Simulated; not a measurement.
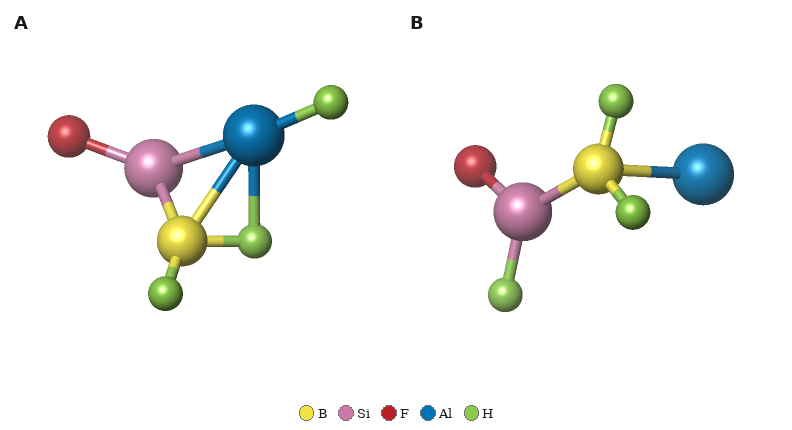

2 stationary structures of one formula. Geometries: PBE0-D4/def2-TZVP. Electronic energies: B3LYP-D4/def2-TZVPP, without zero-point energy. No frequency run is at hand to confirm each as a minimum. Each is one conformer, not always the lowest.

Question: Rank them by energy, lowest first.

Answer: B is lowest (C1); A lies 0.445 eV above it (C1).

Give E(B) − E(A) in eV at these levels too: PBE0-D4/def2-TZVPP; PBE-D4/def2-TZVPP; ωB97M-V/def2-TZVPP; PBE0-D4/def2-TZVP; RHF-CCSD(T) (frozen core)/def2-TZVPP; r2SCAN-D4/def2-TZVPP; B3LYP-D4/def2-TZVPP.

```json
{"level": "PBE0-D4/def2-TZVPP", "E(B) − E(A) (eV)": "−0.288"}
{"level": "PBE-D4/def2-TZVPP", "E(B) − E(A) (eV)": "−0.295"}
{"level": "ωB97M-V/def2-TZVPP", "E(B) − E(A) (eV)": "−0.401"}
{"level": "PBE0-D4/def2-TZVP", "E(B) − E(A) (eV)": "−0.286"}
{"level": "RHF-CCSD(T) (frozen core)/def2-TZVPP", "E(B) − E(A) (eV)": "−0.292"}
{"level": "r2SCAN-D4/def2-TZVPP", "E(B) − E(A) (eV)": "−0.152"}
{"level": "B3LYP-D4/def2-TZVPP", "E(B) − E(A) (eV)": "−0.445"}
```

Cost: 14 timed runs behind this (inputs of 7 atoms) took 1.1 to 17 s of wall time each (median 2 s), on 2 threads of Intel Xeon 6975P-C. Among them: PBE-D4/def2-TZVPP (2 runs), 1.1 to 1.3 s each; CCSD(T)/def2-TZVPP (2 runs), 15 to 17 s each. The times give a sense of scale, and aren't a controlled comparison. The hosts were shared, and the program was a development build.
